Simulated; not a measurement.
# Cl on Rh(111): change of the work function, part 2 of 4

Wanted: Δφ(θ) for Cl/Rh(111), starting from the fcc site.

Plane-wave DFT, PBE, built-in PAW.

So far, work function, upper face (eV): step 2 (the clean slab) 5.17.

## (3) Adsorbate added, k-mesh 4×4×1, coverage 0.111 ML

System of this step: Cl/Rh(111). The cell holds 37 atoms: 36 Rh and 1 Cl. Its edges and angles: a = 8.061 Å, b = 8.061 Å, c = 26.551 Å, α = 90.0°, β = 90.0°, γ = 60.0°. Vacuum lies along c.

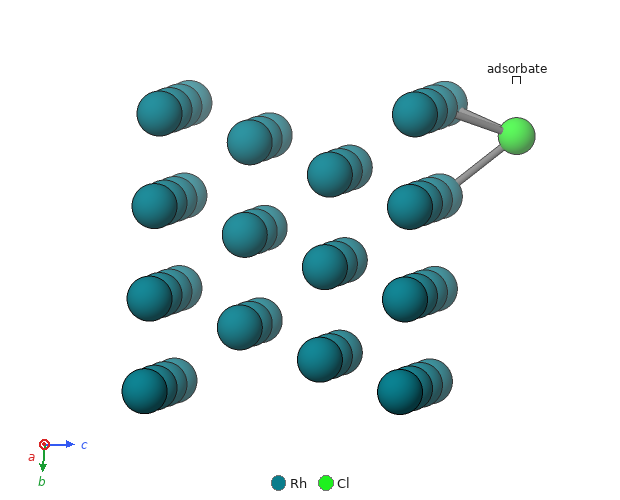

The cell of this step (rhodium blue, chlorine green). Bonds to atoms that aren't drawn are left out. Some periodic images of atoms are drawn too.

The clean slab as it ended is repeated in the plane and the adsorbate is set on one face; the cell's size fixes the coverage, and the k-mesh shrinks with it to keep the sampling density about even. Adsorbate and upper layers relax, since the dipole depends on the height.

input.yaml

```yaml
crystal:
  lattice:
    - [8.0610173054, -1.0e-10, 0.0]
    - [4.0305086528, 6.9810457668, 0.0]
    - [0.0, 0.0, 26.5510579136]
  atoms:
    - { symbol: Rh, position: [0.0, 0.0, 0.3389695442] }
    - { symbol: Rh, position: [0.1111111111, 0.1111111111, 0.4216001885] }
    - { symbol: Rh, position: [0.2222222222, 0.2222222222, 0.5040886906] }
    - { symbol: Rh, position: [0.0, 0.0, 0.5865608252] }
    - { symbol: Rh, position: [0.0, 0.3333333333, 0.3389695442] }
    - { symbol: Rh, position: [0.1111111111, 0.4444444444, 0.4216001885] }
    - { symbol: Rh, position: [0.2222222222, 0.5555555556, 0.5040886906] }
    - { symbol: Rh, position: [0.0, 0.3333333333, 0.5865608252] }
    - { symbol: Rh, position: [0.0, 0.6666666667, 0.3389695442] }
    - { symbol: Rh, position: [0.1111111111, 0.7777777778, 0.4216001885] }
    - { symbol: Rh, position: [0.2222222222, 0.8888888889, 0.5040886906] }
    - { symbol: Rh, position: [0.0, 0.6666666667, 0.5865608252] }
    - { symbol: Rh, position: [0.3333333333, 0.0, 0.3389695442] }
    - { symbol: Rh, position: [0.4444444444, 0.1111111111, 0.4216001885] }
    - { symbol: Rh, position: [0.5555555556, 0.2222222222, 0.5040886906] }
    - { symbol: Rh, position: [0.3333333333, 0.0, 0.5865608252] }
    - { symbol: Rh, position: [0.3333333333, 0.3333333333, 0.3389695442] }
    - { symbol: Rh, position: [0.4444444444, 0.4444444444, 0.4216001885] }
    - { symbol: Rh, position: [0.5555555556, 0.5555555556, 0.5040886906] }
    - { symbol: Rh, position: [0.3333333333, 0.3333333333, 0.5865608252] }
    - { symbol: Rh, position: [0.3333333333, 0.6666666667, 0.3389695442] }
    - { symbol: Rh, position: [0.4444444444, 0.7777777778, 0.4216001885] }
    - { symbol: Rh, position: [0.5555555556, 0.8888888889, 0.5040886906] }
    - { symbol: Rh, position: [0.3333333333, 0.6666666667, 0.5865608252] }
    - { symbol: Rh, position: [0.6666666667, 0.0, 0.3389695442] }
    - { symbol: Rh, position: [0.7777777778, 0.1111111111, 0.4216001885] }
    - { symbol: Rh, position: [0.8888888889, 0.2222222222, 0.5040886906] }
    - { symbol: Rh, position: [0.6666666667, 0.0, 0.5865608252] }
    - { symbol: Rh, position: [0.6666666667, 0.3333333333, 0.3389695442] }
    - { symbol: Rh, position: [0.7777777778, 0.4444444444, 0.4216001885] }
    - { symbol: Rh, position: [0.8888888889, 0.5555555556, 0.5040886906] }
    - { symbol: Rh, position: [0.6666666667, 0.3333333333, 0.5865608252] }
    - { symbol: Rh, position: [0.6666666667, 0.6666666667, 0.3389695442] }
    - { symbol: Rh, position: [0.7777777778, 0.7777777778, 0.4216001885] }
    - { symbol: Rh, position: [0.8888888889, 0.8888888889, 0.5040886906] }
    - { symbol: Rh, position: [0.6666666667, 0.6666666667, 0.5865608252] }
    - { symbol: Cl, position: [0.1111111111, 0.1111111111, 0.6610304558] }
kpoints:
  mp_grid: { grid: [4, 4, 1] }
hamiltonian:
  xc: pbe
scf:
  occupations: { method: fermi_dirac, width: 0.1 }
  convergence: { dr2_threshold: 1.0e-08 }
efield:
  axis: 3
  dipole_correction: true
  ramp_position: 0.97
  ramp_width: 0.06
relax:
  f_tol: 0.02
  max_steps: 60
  constraints:
    - { sites: [0, 1, 4, 5, 8, 9, 12, 13, 16, 17, 20, 21, 24, 25, 28, 29, 32, 33] }
output:
  write_potential: true
  write_density: true
  volumetric_format: npy
```

Started as:

```sh
dft run input.yaml --threads 4 --pin off --max-ram 16384MiB --backend cpu --events-out ev --progress --plain --runs-dir out
```

Numbers of over 12 decimals in the logs are rounded to 6 here.

Output:

```text
[...]
Crystal: 37 atoms, lattice volume = 1494.143 Å³
Basis set: ecut = 420 eV, 29231 PW (Γ), exchange–correlation on 108×108×360 points (8 copies of the dense FFT grid, shifted against one another)
Bands: 372, of which v1, the nominal top of the filled ones, is band 310 counted from 1 (309 counted from 0)
Symmetry: 6 space group operations
[...]
k-points: 4 of 16 (time reversal used)
[...]
SCF iter   1: F=—  HF=-231571.737315 eV  |F-HF|=—  |Δ(HF+E_count)|=         —  Δρ=5.13e-3  dr2=3.43e0  ethr=1.77e-3  p=0.049 e·Å  D=5.96e-3 V/Å  ΔV_dip=-0.16 eV  dr2_dipole=1.22e0  V_vac-E_F(+/−)=4.87/5.02 eV  ⟨swp⟩=7.8  Hψ=6654  notcnv=0  defer=38
[...]
SCF iter  10: F=-231571.718004 eV  HF=-231571.718004 eV  |F-HF|=7.37e-8  |Δ(HF+E_count)|=   4.42e-8  Δρ=4.87e-7  dr2=4.94e-9  ethr=1.62e-12  p=-0.001 e·Å  D=-1.69e-4 V/Å  ΔV_dip=0.00 eV  dr2_dipole=2.01e-10  V_vac-E_F(+/−)=5.17/5.16 eV  ⟨swp⟩=10.0  Hψ=10294  notcnv=0
SCF 1 converged in 10 iterations: F = -231571.718004 eV  dr2 = 4.94e-9
[...]
relax step   1: F+E_penalty+E_count = -231571.71800430 eV  Δ(F+E_penalty+E_count) = +0.000e0 eV  max|allowed force component| = 4.969e-1 eV/Å  Δτ_max = 0.0000 Å  (10 SCF iters, accepted)
[...]
SCF iter   9: F=-231571.808623 eV  HF=-231571.808623 eV  |F-HF|=5.71e-8  |Δ(HF+E_count)|=   2.29e-7  Δρ=6.52e-7  dr2=9.66e-9  ethr=1.62e-12  p=0.009 e·Å  D=1.14e-3 V/Å  ΔV_dip=-0.03 eV  dr2_dipole=2.77e-11  V_vac-E_F(+/−)=5.14/5.17 eV  ⟨swp⟩=10.0  Hψ=10714  notcnv=0
SCF 2 converged in 9 iterations: F = -231571.808623 eV  dr2 = 9.66e-9
relax step   2: F+E_penalty+E_count = -231571.80862307 eV  Δ(F+E_penalty+E_count) = -9.062e-2 eV  max|allowed force component| = 3.409e-1 eV/Å  Δτ_max = 0.0493 Å  (9 SCF iters, accepted)
SCF iter   1: F=—  HF=-231571.823144 eV  |F-HF|=—  |Δ(HF+E_count)|=         —  Δρ=1.21e-3  dr2=2.81e-2  ethr=4.35e-5  p=0.009 e·Å  D=1.14e-3 V/Å  ΔV_dip=-0.03 eV  dr2_dipole=2.75e-4  V_vac-E_F(+/−)=5.14/5.17 eV  ⟨swp⟩=4.0  Hψ=2798  notcnv=0  defer=75
[...]
SCF iter   9: F=-231571.820107 eV  HF=-231571.820107 eV  |F-HF|=4.63e-8  |Δ(HF+E_count)|=   1.12e-7  Δρ=4.48e-7  dr2=4.13e-9  ethr=1.62e-12  p=0.027 e·Å  D=3.29e-3 V/Å  ΔV_dip=-0.09 eV  dr2_dipole=3.52e-11  V_vac-E_F(+/−)=5.08/5.17 eV  ⟨swp⟩=9.0  Hψ=10065  notcnv=0
SCF 3 converged in 9 iterations: F = -231571.820107 eV  dr2 = 4.13e-9
relax step   3: F+E_penalty+E_count = -231571.82010723 eV  Δ(F+E_penalty+E_count) = -1.148e-2 eV  max|allowed force component| = 3.649e-2 eV/Å  Δτ_max = 0.0564 Å  (9 SCF iters, accepted)
SCF iter   1: F=—  HF=-231571.819030 eV  |F-HF|=—  |Δ(HF+E_count)|=         —  Δρ=2.36e-4  dr2=1.21e-3  ethr=9.41e-7  p=0.027 e·Å  D=3.29e-3 V/Å  ΔV_dip=-0.09 eV  dr2_dipole=1.54e-4  V_vac-E_F(+/−)=5.08/5.17 eV  ⟨swp⟩=2.0  Hψ=2474  notcnv=0  defer=75
[...]
SCF iter   7: F=-231571.820429 eV  HF=-231571.820429 eV  |F-HF|=4.89e-8  |Δ(HF+E_count)|=   1.08e-7  Δρ=4.18e-7  dr2=3.48e-9  ethr=1.62e-12  p=0.026 e·Å  D=3.17e-3 V/Å  ΔV_dip=-0.08 eV  dr2_dipole=1.67e-10  V_vac-E_F(+/−)=5.08/5.17 eV  ⟨swp⟩=9.2  Hψ=10051  notcnv=0
SCF 4 converged in 7 iterations: F = -231571.820429 eV  dr2 = 3.48e-9
relax step   4: F+E_penalty+E_count = -231571.82042895 eV  Δ(F+E_penalty+E_count) = -3.217e-4 eV  max|allowed force component| = 3.824e-3 eV/Å  Δτ_max = 0.0047 Å  (7 SCF iters, accepted)
NSCF: frozen V_eff on 4 k-points
[...]
SCF converged after 7 iterations
Free energy (F): -231571.820429 eV
[...]
Internal energy: -231569.928435 eV  (E = F + TS)
E sigma→0 (E₀):  -231570.874432 eV
Entropy (-TS):   -1.891994 eV (-51.135 meV/atom)
Fermi energy:    4.151183 eV
Dipole field:    D = 0.003181 V/Å  (p = 0.026264 e·Å, saw-weighted, corrected)
Work function:   Φ+ = 5.0829 eV   Φ− = 5.1673 eV
[...]
--- Forces (eV/Å), atoms counted from 1 ---
  atom   1  Rh     0.04852833     0.02801784     0.03101721
  atom   2  Rh     0.00000000     0.00000000    -0.06732878
  atom   3  Rh    -0.00331144    -0.00191186     0.00199008
  atom   4  Rh    -0.00139170    -0.00080350    -0.00248104
  atom   5  Rh    -0.00000000    -0.05603569     0.03101721
  atom   6  Rh    -0.04767582     0.08442862     0.00914296
  atom   7  Rh    -0.00057088     0.00032960     0.00125392
  atom   8  Rh     0.00000000     0.00160700    -0.00248104
  atom   9  Rh     0.04670795    -0.02696685     0.09210956
  atom  10  Rh    -0.09695524    -0.00092584     0.00914296
  atom  11  Rh     0.00000000     0.00382373     0.00199008
  atom  12  Rh     0.00305208    -0.00176212     0.00101654
  atom  13  Rh    -0.04852833     0.02801784     0.03101721
  atom  14  Rh     0.04927942    -0.08350279     0.00914296
  atom  15  Rh    -0.00000000    -0.00065920     0.00125392
  atom  16  Rh     0.00139170    -0.00080350    -0.00248104
  atom  17  Rh     0.03064463     0.01769269     0.01415450
  atom  18  Rh     0.00000000     0.00000000    -0.10108574
  atom  19  Rh     0.00057088     0.00032960     0.00125392
  atom  20  Rh    -0.00204515    -0.00118077     0.00081775
  atom  21  Rh    -0.00000000    -0.03538537     0.01415450
  atom  22  Rh     0.09695524    -0.00092584     0.00914296
  atom  23  Rh    -0.00092807     0.00053582     0.00180322
  atom  24  Rh     0.00000000     0.00236153     0.00081775
  atom  25  Rh     0.00000000     0.05393370     0.09210956
  atom  26  Rh    -0.04927942    -0.08350279     0.00914296
  atom  27  Rh     0.00331144    -0.00191186     0.00199008
  atom  28  Rh     0.00000000     0.00352424     0.00101654
  atom  29  Rh    -0.03064463     0.01769269     0.01415450
  atom  30  Rh     0.04767582     0.08442862     0.00914296
  atom  31  Rh    -0.00000000    -0.00107165     0.00180322
  atom  32  Rh     0.00204515    -0.00118077     0.00081775
  atom  33  Rh    -0.04670795    -0.02696685     0.09210956
  atom  34  Rh     0.00000000     0.00000000    -0.31223521
  atom  35  Rh     0.00092807     0.00053582     0.00180322
  atom  36  Rh    -0.00305208    -0.00176212     0.00101654
  atom  37  Cl     0.00000000     0.00000000     0.00069172
  max |Σ_I F_I| component: 5.50e-5 eV/Å
--- Band table (eV) ---
  k-point 0: bands = [... 306 lower, 4.0422, 4.0680, 4.0680, 4.1120, 4.1120, 4.1282, 4.1285, 4.1285, ... 58 higher]
  k-point 1: bands = [... 306 lower, 4.0753, 4.0922, 4.1276, 4.1545, 4.1597, 4.2271, 4.2536, 4.3046, ... 58 higher]
  k-point 2: bands = [... 306 lower, 4.0487, 4.1222, 4.1322, 4.1510, 4.2913, 4.3098, 4.3128, 4.3485, ... 58 higher]
  k-point 3: bands = [... 306 lower, 4.0345, 4.1451, 4.1862, 4.2644, 4.2839, 4.3011, 4.3297, 4.3808, ... 58 higher]
--- Relaxed structure (4 steps of the walk, 4 accepted, 0 SCFs on fresh bases) ---
  F+E_penalty+E_count = -231571.82042895 eV   max|allowed force component| = 3.824e-3 eV/Å
  atoms:
    - { symbol: Rh, position: [1.1111113280699722e-11, 1.1111113280699718e-11, 0.338970] }
    - { symbol: Rh, position: [0.111111, 0.111111, 0.421600] }
    - { symbol: Rh, position: [0.221921, 0.221921, 0.503963] }
    - { symbol: Rh, position: [-0.00318975, -0.00318975, 0.587945] }
    - { symbol: Rh, position: [1.1111084274872951e-11, 0.333333, 0.338970] }
    - { symbol: Rh, position: [0.111111, 0.444444, 0.421600] }
    - { symbol: Rh, position: [0.222291, 0.555521, 0.503805] }
    - { symbol: Rh, position: [-0.00318975, 0.339713, 0.587945] }
    - { symbol: Rh, position: [-2.2222279572048365e-11, 0.666667, 0.338970] }
    - { symbol: Rh, position: [0.111111, 0.777778, 0.421600] }
    - { symbol: Rh, position: [0.221921, 0.889492, 0.503963] }
    - { symbol: Rh, position: [2.877671745443733e-5, 0.666652, 0.586272] }
    - { symbol: Rh, position: [0.333333, 1.1111113280699718e-11, 0.338970] }
    - { symbol: Rh, position: [0.444444, 0.111111, 0.421600] }
    - { symbol: Rh, position: [0.555521, 0.222291, 0.503805] }
    - { symbol: Rh, position: [0.339713, -0.00318975, 0.587945] }
    - { symbol: Rh, position: [0.333333, 0.333333, 0.338970] }
    - { symbol: Rh, position: [0.444444, 0.444444, 0.421600] }
    - { symbol: Rh, position: [0.555521, 0.555521, 0.503805] }
    - { symbol: Rh, position: [0.335357, 0.335357, 0.586121] }
    - { symbol: Rh, position: [0.333333, 0.666667, 0.338970] }
    - { symbol: Rh, position: [0.444444, 0.777778, 0.421600] }
    - { symbol: Rh, position: [0.553555, 0.889889, 0.504949] }
    - { symbol: Rh, position: [0.335357, 0.662618, 0.586121] }
    - { symbol: Rh, position: [0.666667, -2.2222204306928896e-11, 0.338970] }
    - { symbol: Rh, position: [0.777778, 0.111111, 0.421600] }
    - { symbol: Rh, position: [0.889492, 0.221921, 0.503963] }
    - { symbol: Rh, position: [0.666652, 2.877671745443125e-5, 0.586272] }
    - { symbol: Rh, position: [0.666667, 0.333333, 0.338970] }
    - { symbol: Rh, position: [0.777778, 0.444444, 0.421600] }
    - { symbol: Rh, position: [0.889889, 0.553555, 0.504949] }
    - { symbol: Rh, position: [0.662618, 0.335357, 0.586121] }
    - { symbol: Rh, position: [0.666667, 0.666667, 0.338970] }
    - { symbol: Rh, position: [0.777778, 0.777778, 0.421600] }
    - { symbol: Rh, position: [0.889889, 0.889889, 0.504949] }
    - { symbol: Rh, position: [0.666652, 0.666652, 0.586272] }
    - { symbol: Cl, position: [0.111111, 0.111111, 0.657468] }
```

Wall time 6.1 min (4 threads of Arm Neoverse V2, shared host); peak memory 9.2 GiB; 18 min of CPU time.

This run has no spin polarisation although its electron count is odd.

Relaxation path:

```
step  energy less that of the first step (eV)  largest force component (eV/Å)
   1                                   0.0000                          0.4969
   2                                  -0.0906                          0.3409
   3                                  -0.1021                          0.0365
   4                                  -0.1024                          0.0038
```

The run keeps the 6 symmetry operations that it works with, so distortions that break them were not tested.

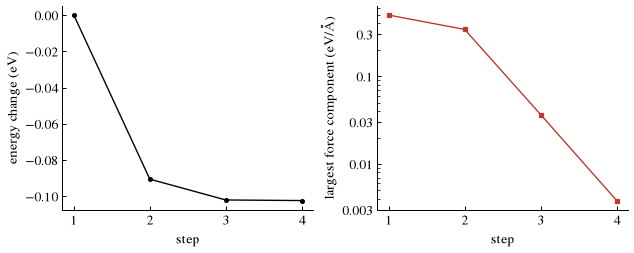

Energy and largest force along the relaxation.

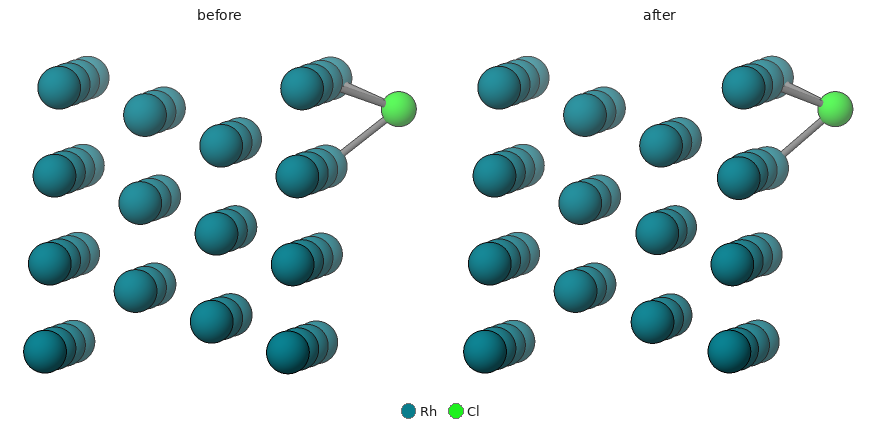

Before and after, at one scale. Bonds to atoms that aren't drawn are left out.

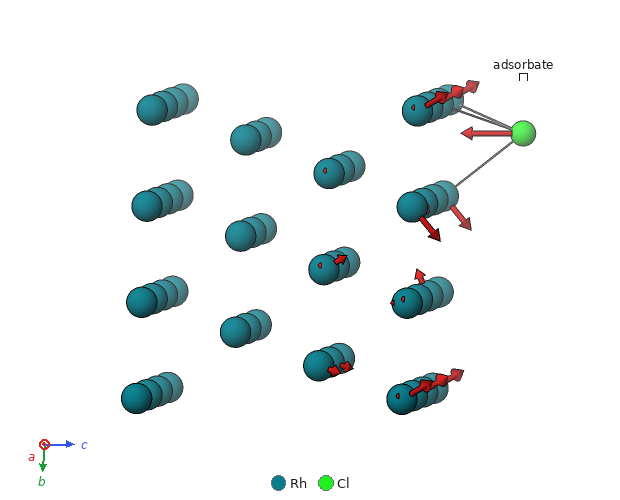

Displacements in the relaxation, exaggerated; the longest in the cell stands for 0.09 Å. Bonds to atoms that aren't drawn are left out. Some periodic images of atoms are drawn too.

The atoms that moved most (Å):

```
atom      dx      dy      dz  length
Cl37   0.000   0.000  -0.095   0.095
 Rh4  -0.039  -0.022   0.037   0.058
Rh16   0.039  -0.022   0.037   0.058
 Rh8   0.000   0.045   0.037   0.058
Rh32  -0.024   0.014  -0.012   0.031
Rh24   0.000  -0.028  -0.012   0.031
Rh20   0.024   0.014  -0.012   0.031
Rh31   0.000  -0.014   0.023   0.027
```

The relaxed structure:

```xyz
37
Lattice="8.0610 0.0000 0.0000 4.0305 6.9810 0.0000 0.0000 0.0000 26.5511" Properties=species:S:1:pos:R:3
Rh    0.0000    0.0000    9.0000
Rh    1.3435    0.7757   11.1939
Rh    2.6834    1.5492   13.3808
Rh   -0.0386   -0.0223   15.6106
Rh    1.3435    2.3270    9.0000
Rh    2.6870    3.1027   11.1939
Rh    4.0309    3.8781   13.3766
Rh    1.3435    2.3716   15.6106
Rh    2.6870    4.6540    9.0000
Rh    4.0305    5.4297   11.1939
Rh    5.3740    6.2096   13.3808
Rh    2.6872    4.6539   15.5661
Rh    2.6870    0.0000    9.0000
Rh    4.0305    0.7757   11.1939
Rh    5.3740    1.5518   13.3766
Rh    2.7256   -0.0223   15.6106
Rh    4.0305    2.3270    9.0000
Rh    5.3740    3.1027   11.1939
Rh    6.7171    3.8781   13.3766
Rh    4.0550    2.3411   15.5621
Rh    5.3740    4.6540    9.0000
Rh    6.7175    5.4297   11.1939
Rh    8.0489    6.2124   13.4069
Rh    5.3740    4.6258   15.5621
Rh    5.3740    0.0000    9.0000
Rh    6.7175    0.7757   11.1939
Rh    8.0647    1.5492   13.3808
Rh    5.3740    0.0002   15.5661
Rh    6.7175    2.3270    9.0000
Rh    8.0610    3.1027   11.1939
Rh    9.4045    3.8644   13.4069
Rh    6.6930    2.3411   15.5621
Rh    8.0610    4.6540    9.0000
Rh    9.4045    5.4297   11.1939
Rh   10.7601    6.2124   13.4069
Rh    8.0608    4.6539   15.5661
Cl    1.3435    0.7757   17.4565
```

Numbers from this step:

```
energy at zero smearing        : -231570.8744 eV
work function, upper face      : 5.083 eV
work function, lower face      : 5.167 eV
dipole along the normal        : 0.02626 e·Å
step between the vacuum levels : -0.08446 eV
```

Running mean over 2.194 Å of the planar mean; the ramp of the sawtooth is left out. Electron's electrostatic potential energy less the Fermi level against z:

| z (Å) | electron's electrostatic potential energy less the Fermi level (eV) |
| --- | --- |
| 4 | 5.17 |
| 6 | 5.10 |
| 8 | -5.57 |
| 10 | -13.1 |
| 12 | -13.3 |
| 14 | -13.2 |
| 16 | -11.9 |
| 18 | 3.73 |
| 20 | 5.07 |
| 22 | 5.08 |

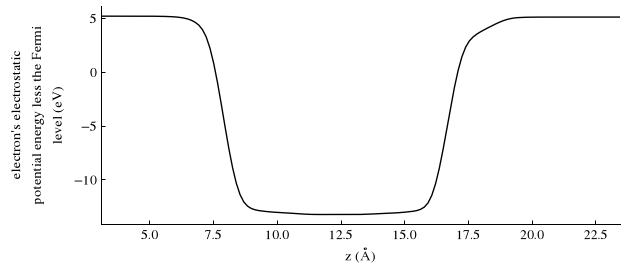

Electron's electrostatic potential energy less the Fermi level, plotted against z.

The relaxation took 4 steps and lowered the energy by 0.10 eV; the largest force on the free atoms ends at 0.0038 eV/Å.

The covered face has 5.08 eV, -0.08 eV against the clean one; the bare back face has moved by -0.00 eV, a measure of how thin the slab is.

(Part 2 of 4 ends here.)

[Logs are printed without paths, hosts, clocks, repeated set-up lines and the standing remarks that a program may print on its own settings, such as how far it seeks lower states.]

[Hosts, paths, dates, database ids (printed as entryN), source tags and the programs' standing remarks are cut or masked in the printed files.]

[Maps of the electrostatic potential energy from the program leave out the sawtooth potential of an applied field or a dipole correction, so their vacuum need not be flat; planar profiles and work functions include it.]
